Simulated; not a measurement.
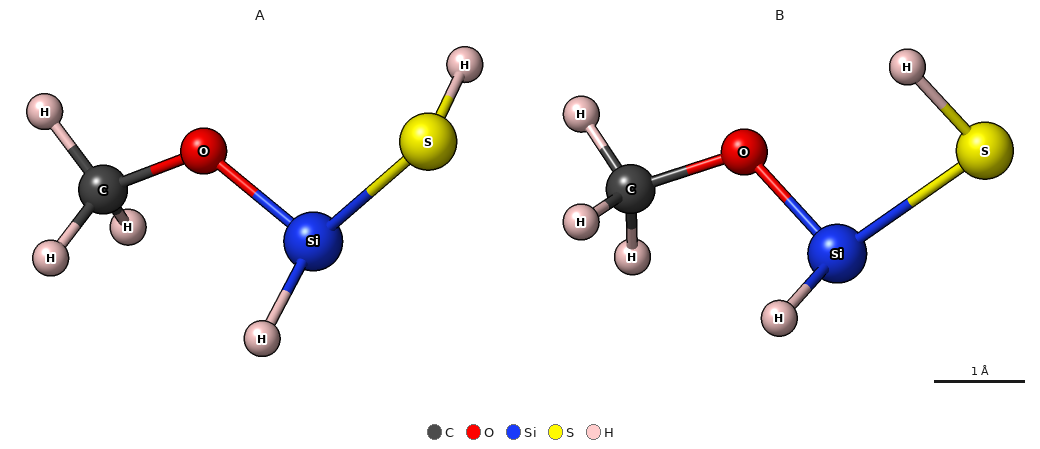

Two geometries of CH5OSSi (multiplicity 2) (coarse preliminary run), drawn at one scale. One is the start of a relaxation, the other its converged end. Style: ball-and-stick. Shown at a tilt.

Computed with UKS PBE-D4/def2-SVP. Settings: force threshold 0.03 eV/Å; at most 200 steps.

> Which geometry has the lower energy?

Structure A is the relaxed one. The start comes from a force field. The atom that moves furthest after the best rigid fit is an H atom (1.24 Å). By element the largest moves are H 1.24 Å, S 0.75 Å, O 0.41 Å, Si 0.32 Å, C 0.12 Å. Some distances before and after: S–Si 2.247 → 2.156 Å, H–Si 1.449 → 1.521 Å, C–H 1.054 → 1.115 Å, C–O 1.377 → 1.416 Å. Bond angles that change, for instance: C–O–Si 117.1° → 124.6°, H–C–H 101.7° → 107.9°, O–Si–S 105.5° → 108.8°. Among other motions, groups turn about S–Si by about 105°. The energy falls by 0.380 eV in 20 accepted moves (23 points after the start). Largest force component: 2.9 eV/Å at the start, 0.022 eV/Å at the end. The line search rejected the trial steps at points 8, 18, 22 of the run, counted from 0. The run took roughly 2.1 core-minutes on a shared host.
